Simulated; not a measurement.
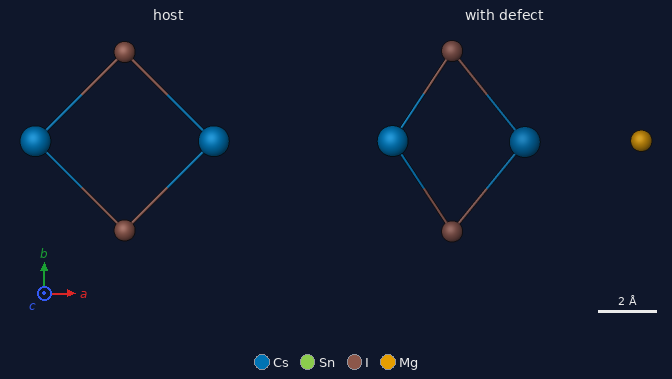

Left: perfect CsSnI3. Right: the same region with a pair of point defects, after relaxing the atoms in a supercell of 40 sites. Style: ball-and-stick. Shown: the atoms within 5.4 Å of one point, in a slice 3.4 Å thick across the line of sight, along the c axis.

Computed with DFT, PBEsol, PAW, plane waves. Set-up: plane-wave cutoff 420 eV; k-point mesh 1 × 1 × 1; mesh shifted by (0.25, 0.25, 0.25); no spin polarisation. Fermi-Dirac smearing of 0.01 eV. A uniform background neutralises the charged cell. The axes drawn are those of the host's conventional cell.

What kind of defect was made?

A caesium atom is replaced by magnesium and an extra caesium atom is put between the host's atoms (an interstitial), the two sites 3.1 Å apart.

The charge state of the cell is +2.

What does the relaxation do around it?

The Mg atom ends with 4 I at 2.77 to 2.78 Å. The Cs atom starts at a place that has, in the undisturbed host, about 4 I at 3.07 to 3.08 Å, 2 Cs at 3.08 Å around it and ends with 3 I at 3.80 to 3.98 Å. Of the host's atoms, a caesium atom moves furthest from its site, by 1.02 Å. The Mg atom itself moves about 3.16 Å from where it was put, the exact value depending on how a shift of the host is counted. The Cs atom itself moves about 2.18 Å from where it was put, the exact value depending on how a shift of the host is counted.

Limits of the set-up: the cell is charged, on a uniform background, and energies carry no finite-size correction.

Cost: the PBEsol relaxation behind this (41 atoms in its input) needed 87 s of wall time on one NVIDIA H100 GPU, with 4 threads of AMD EPYC 7R13. The command was `dft run in.yaml --threads 4 --pin off --max-ram 42750MiB --runs-dir r --events-out ev --progress --plain --backend cuda --devices 0, --max-vram 37GiB`. The machine was shared with other jobs. The program was a development build.
